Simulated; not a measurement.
# Layer-resolved density of states of Si/Au(100)

The density of states of Si/Au(100), projected onto the atoms of each layer (PBE, 5 × 5 k-points in the plane). Symbols along the top name the layers, the dashed line is the Fermi level. The brightest or darkest 1 % of values share one colour.

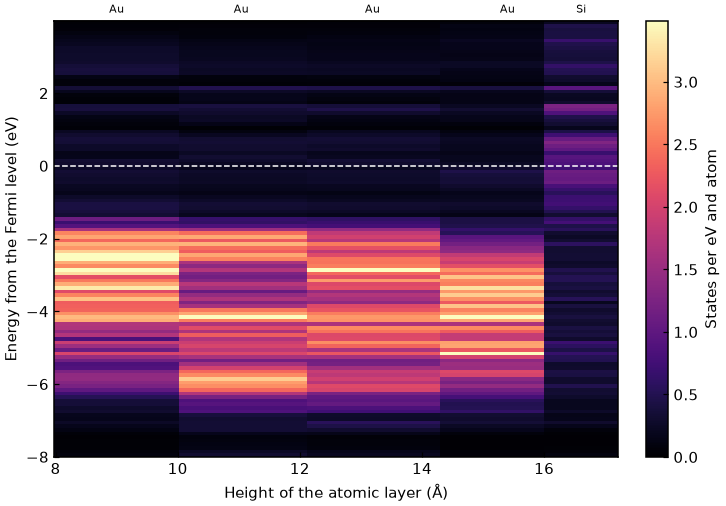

Within 1 eV of the Fermi level the Si layer at 16.6 Å (one atom a cell, where full layers have four) has the most states, 0.88 per eV and atom, and the Au layers at 11.0, 13.2 and 15.4 Å the fewest, 0.24. There is one Si atom to 33.3 Å² of surface. Si sits on the upper face alone, in hollows; whether it would rather sit elsewhere isn't told here. The lower face is bare. Spin–orbit coupling is left out.

Values given without a source come from calculations.

Cost of the run (relaxation of atoms and DOS, PBE, SiAu16, 17 atoms, k-mesh 5×5×1, cutoff 420 eV): 3.2 min of wall time on 4 threads of Arm Neoverse V1, shared host.
